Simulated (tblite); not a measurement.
## GeHCl3: polarizability calculation

System: GeHCl3, SMILES [H][Ge]([Cl])([Cl])[Cl].
Method: GFN1-xTB, R-SCC (tblite 0.8.0).

The geometry comes from this level: GFN2-xTB.

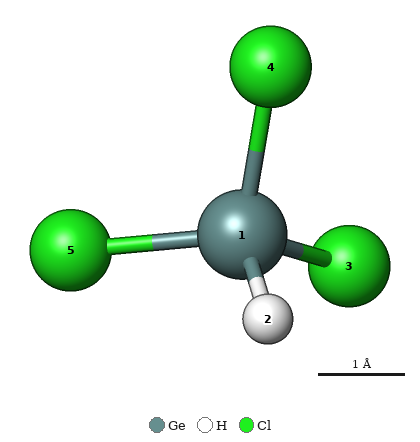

Figure 1. The structure (ball-and-stick view, seen at a tilt; atoms are numbered from 1 in the order of the input). Sticks mark near contacts.

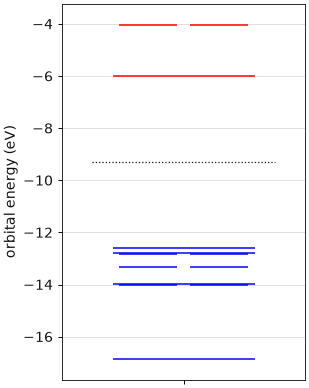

Figure 2. Orbital energies near the frontier; the dotted line parts filled from empty levels, and levels within 0.02 eV of each other stand side by side. Highest filled −12.60 eV, lowest empty −5.99 eV, 6.61 eV apart.

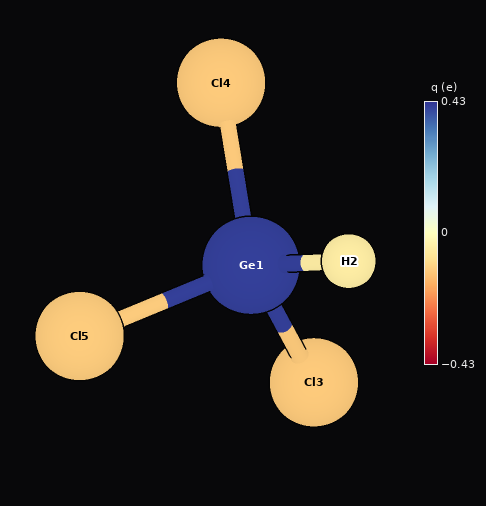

Figure 3. Mulliken charges, as the colour of each atom (ball-and-stick view, seen at a tilt; atoms are numbered from 1 in the order of the input). By element: Ge +0.41, H −0.05 and Cl −0.12 e.

The input and output of the run follow.

The input (calc.py)
```python
# GFN1-xTB finite-field polarizability
import json
import numpy as np
from tblite.interface import Calculator
from tblite.library import ffi
from tblite.interface import symbols_to_numbers

symbols = list(map(str, np.loadtxt("start.xyz", skiprows=2, usecols=0, dtype=str, ndmin=1)))
numbers = np.array(symbols_to_numbers(symbols))
positions = np.loadtxt("start.xyz", skiprows=2, usecols=(1, 2, 3), ndmin=2) / 0.52917721

def dipole(field):
    calculator = Calculator("GFN1-xTB", numbers, positions, charge=0, uhf=0)
    calculator.set("verbosity", 0)
    calculator.set("accuracy", 0.01)
    calculator.add("electric-field", ffi.new("double[3]", list(field)))
    return calculator.singlepoint()

F = 0.001  # field step, atomic units
res = dipole([0.0, 0.0, 0.0])
alpha = np.array([(dipole(F * v).get('dipole') - dipole(-F * v).get('dipole')) / (2 * F) for v in np.eye(3)])
print(f"E = {res.get('energy'):.8f} Eh")
print("polarizability tensor (bohr^3)")
for row in alpha:
    print("".join(f"{v:12.4f}" for v in row))
w = np.linalg.eigvalsh((alpha + alpha.T) / 2)
print("principal values", np.round(w, 3), " isotropic %.3f" % w.mean())
out = {k: np.asarray(res.get(k)).tolist() for k in ("energy", "gradient", "charges", "dipole", "orbital-energies", "orbital-occupations")}
out.update(symbols=symbols, positions=(positions * 0.529177210903).tolist(), alpha=alpha.tolist())
json.dump(out, open("results.json", "w"))
```

File start.xyz
```
5
GeHCl3
Ge     0.001200    -0.002520     0.127170
H      0.006760    -0.014510     1.650710
Cl     1.981410     0.011530    -0.603250
Cl    -0.997420     1.720810    -0.570540
Cl    -0.991950    -1.715320    -0.604100
```

Launch command:
```bash
python calc.py
```

The program's output
```
E = -15.12336375 Eh
polarizability tensor (bohr^3)
    100.4081      0.0609     -0.1301
      0.0609    100.3869      0.2131
     -0.1304      0.2131     80.3016
principal values [ 80.299 100.339 100.459]  isotropic 93.699
```

Results in brief

- outcome: converged
- total energy: −15.123364 hartree
- basis functions: 38
- largest force: 1.321 eV/Å
- HOMO: −12.60 eV
- LUMO: −5.99 eV
- dipole moment: 1.60 D
- hardware: 1 thread of Intel Xeon @ 2.50GHz (Skylake/Cascade Lake), 189 GiB of memory available, shared host
- peak memory: 0.068 GiB

The tblite run behind this (5 atoms in its input) took 0.47 s of wall time on one thread of Intel Xeon at 2.5 GHz (Skylake/Cascade Lake). The machine was shared, so the time is rough.
